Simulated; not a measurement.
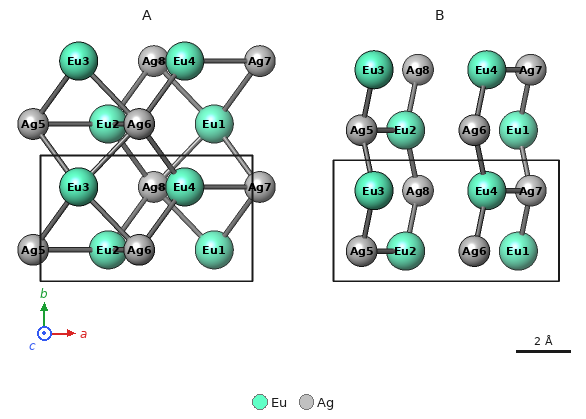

Two geometries of crystalline EuAg (a generated structure, set up in Pnma) (coarse preliminary run), drawn at one scale. One is the start of a relaxation, the other its converged end. A ball-and-stick model of the cell of the calculation, repeated 1 × 2 × 1 with one cell outlined, seen along the c axis.

Method: DFT r2SCAN, scalar-relativistic, plane waves, PAW. Settings: plane-wave cutoff 500 eV; k-point mesh 4 × 4 × 4; occupations gaussian; smearing width 0.1 eV; collinear spin; cell and atoms relaxed; force threshold 0.05 eV/Å; at most 80 steps.

### Which one is relaxed?

Structure A is the relaxed one. The energy falls by 1166 meV per atom in 8 accepted moves (9 points after the start). The largest force component goes from 3.1 to 0.035 eV/Å. Pressure: 13.09 GPa at the start and 0.24 GPa at the end. The SCF was repeated once at an unchanged geometry on a basis and grid sized afresh for the cell, which shifted the energy by 0.3 meV per atom at most. The largest moves relative to the cell, 1.33 Å, are those of Ag5, Ag6, Ag7 and Ag8. Ag6 goes along [−2 0 1]. By element the largest moves are Ag 1.33 Å, Eu 0.05 Å. The drawn cell changes as follows: a 8.490 → 7.985 Å (−6.0 %), b 4.552 → 4.738 Å (+4.1 %), c 6.262 → 6.068 Å (−3.1 %); the volume changes by −5.1 %. Some distances before and after: Eu1–Ag5 4.385 → 3.211 Å, Eu1–Ag8 4.429 → 3.286 Å, Ag5–Ag7 3.918 → 2.878 Å, Eu1–Ag7 2.596 → 3.267 Å. New bonds form, among them: Ag5–Ag7 (3.92 → 2.88 Å), Ag6–Ag8 (3.92 → 2.88 Å), Eu1–Ag5 (4.38 → 3.21 Å), Eu1–Ag8 (4.43 → 3.29 Å). Among the angles between lasting bonds that change: Ag5–Eu3–Ag5 122.5° → 93.0°, Eu3–Ag5–Eu3 122.5° → 93.0°, Eu2–Ag5–Eu3 103.1° → 76.0°. The space group stays Pnma (No. 62).

Limits of the set-up: 4f states are treated without a Hubbard U.

The r2SCAN cell relaxation behind this (8 atoms in its input) took 5.5 min of wall time on 8 threads of Arm Neoverse V2, with a peak memory of 2.7 GiB. The command was `dft run input.yaml --threads 8 --pin off --max-ram 14336MiB --backend cpu --events-out ev --progress --plain --runs-dir out`. The host was shared with other jobs. The program was a development build.
